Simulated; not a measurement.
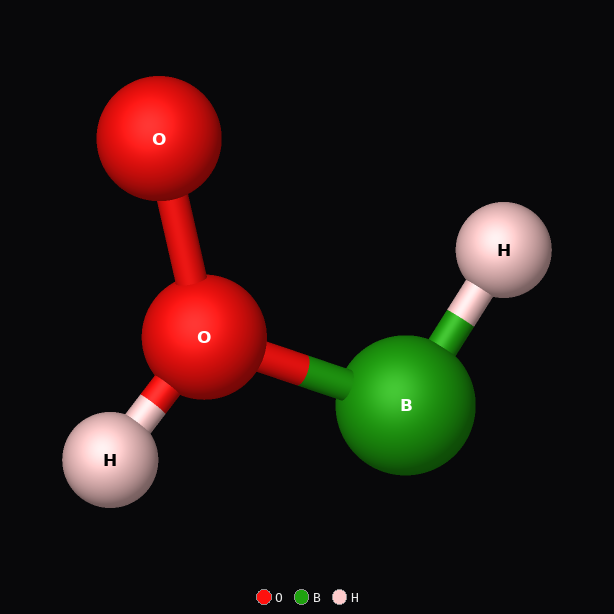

The picture shows the input geometry.

Input:

```yaml
crystal:
  periodic: [false, false, false]
  atoms:
    - {symbol: O, position_ang: [-0.100841, -1.436092, -0.291772]}
    - {symbol: B, position_ang: [0.540446, 0.820348, 0.398202]}
    - {symbol: O, position_ang: [-0.352878, -0.144099, -0.193640]}
    - {symbol: H, position_ang: [-1.151648, 0.313701, -0.499070]}
    - {symbol: H, position_ang: [1.441176, 0.182947, 0.722094]}
basis:
  gaussian: {orbitals: def2-SVPD}
total_charge: -1
hamiltonian: {xc: pbe, dispersion: d4}
relax: {f_tol: 0.03, max_steps: 250}
```

It was started with:

```sh
dft run in.yaml --threads 2 --pin off --events-out ev --progress --plain --max-ram 4352MiB
```

What the program printed (its end):

```
657 factors; their error is unknown
mean field -4797.65479127 eV, -176.3105616121 hartree, gradient 1.2e-5 eV, S^2 0.000000; 1 other end points of the search recorded, 0 dependent functions left out
the calculation of the forces begins
reference -4797.65483170 eV, -176.3105630978 hartree; 12, 12 occupied and 70, 70 virtual orbitals, 657 factors
Total energy: -4797.71489609 eV, -176.3127704235 hartree
Atom 0 at    -0.145995    -1.057951    -0.265516 Å, force     0.019302    -0.010672     0.005534 eV/Å
Atom 1 at     0.350910     0.224902     0.208152 Å, force     0.014977    -0.001961     0.010377 eV/Å
Atom 2 at    -0.298480     1.347899     0.116168 Å, force    -0.002092     0.001975    -0.002132 eV/Å
Atom 3 at    -1.022928    -0.833613    -0.633644 Å, force    -0.017624     0.008817    -0.006227 eV/Å
Atom 4 at     1.492749     0.055568     0.710655 Å, force    -0.014563     0.001841    -0.007552 eV/Å
Dipole moment:    -0.200263    -0.427904    -0.174384 e Å
```

Cost: the run behind this (5 atoms in its input) took 24 s of wall time on 2 threads of AMD EPYC 7B13. The host was shared with other jobs. The program was a development build.
